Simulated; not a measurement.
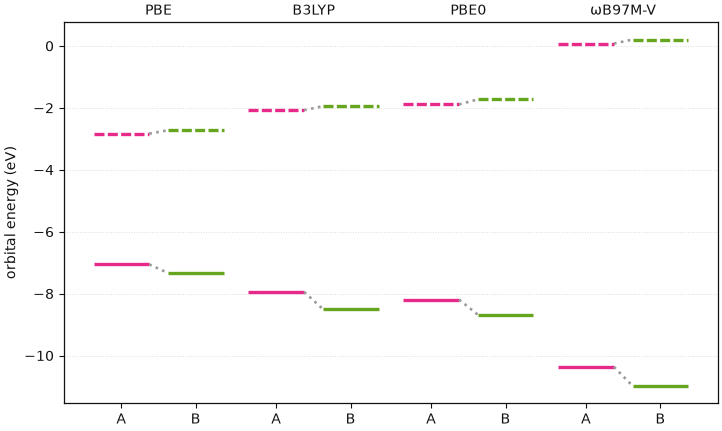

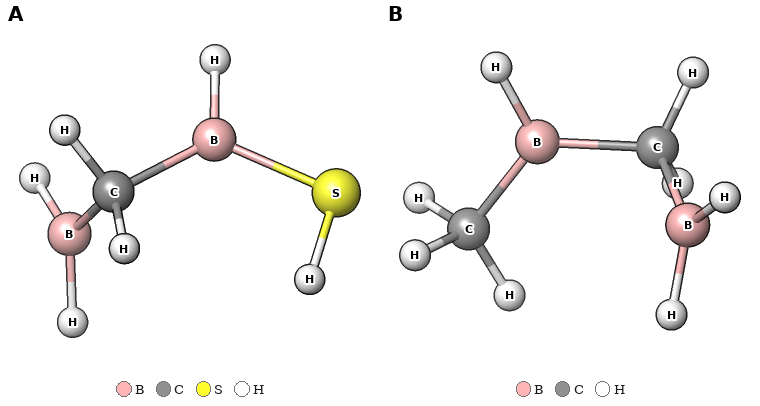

One change: A, CH₆B₂S (SMILES BCBS), becomes B, C₂H₈B₂ (SMILES BCBC). SH on B is replaced by CH₃. HOMO (solid) and LUMO (dashed) computed in def2-TZVPP at PBE0-D4/def2-TZVP geometries, both minima by their frequencies, gas phase. Empty levels above zero depend strongly on the basis.

> What does the change do to HOMO and LUMO?

PBE: the HOMO falls by 0.27 eV, the LUMO rises by 0.11 eV, and the separation goes from 4.22 to 4.61 eV. B3LYP: the HOMO falls by 0.55 eV, the LUMO rises by 0.13 eV, and the separation goes from 5.87 to 6.55 eV. PBE0: the HOMO falls by 0.48 eV, the LUMO rises by 0.16 eV, and the separation goes from 6.31 to 6.95 eV. ωB97M-V: the HOMO falls by 0.61 eV, the LUMO rises by 0.13 eV, and the separation goes from 10.44 to 11.19 eV.

> Do the functionals agree on the effect?

They agree on the direction for both levels; the HOMO shift lies between −0.61 and −0.27 eV and the LUMO shift between 0.11 and 0.16 eV, while the separations themselves differ by up to 6.6 eV between functionals.

Known limits of this run: one conformer of each flexible molecule.
